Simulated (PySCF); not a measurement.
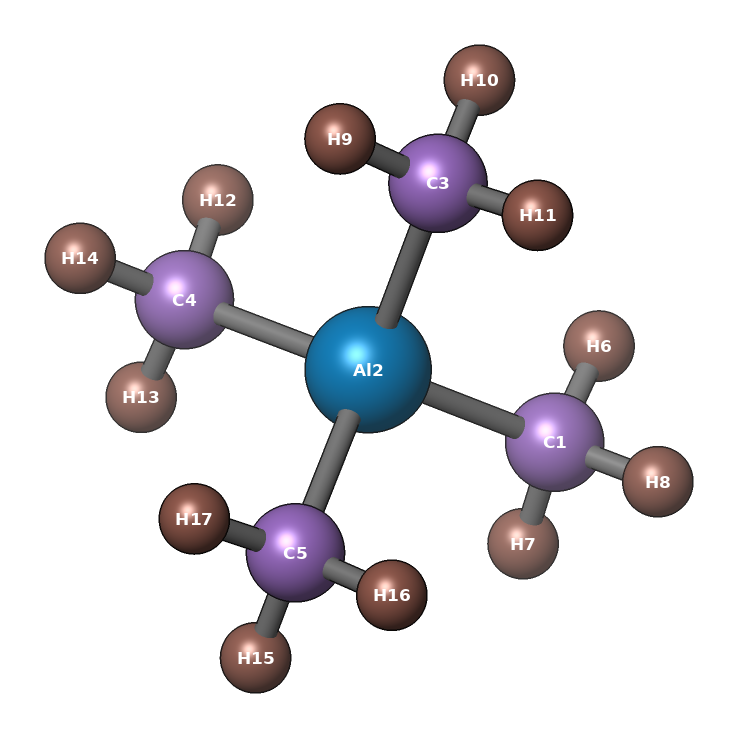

Numbered structure. State: charge −1, singlet. The geometry was computed by an optimisation with PBE0-D3(BJ)/def2-SVP. No frequency run is at hand to confirm it as a minimum.

List the bonds and their lengths.

```
  bond  length (Å)
C1–Al2       2.034
 C1–H6       1.107
 C1–H7       1.107
 C1–H8       1.107
Al2–C3       2.034
Al2–C4       2.034
Al2–C5       2.034
 C3–H9       1.108
C3–H10       1.107
C3–H11       1.107
C4–H12       1.107
C4–H13       1.107
C4–H14       1.107
C5–H15       1.107
C5–H16       1.108
C5–H17       1.107
```

Time and hardware: the PBE0-D3(BJ)/def2-SVP geometry optimisation behind this (17 atoms in its input) took 59 s on one thread (processor not recorded).
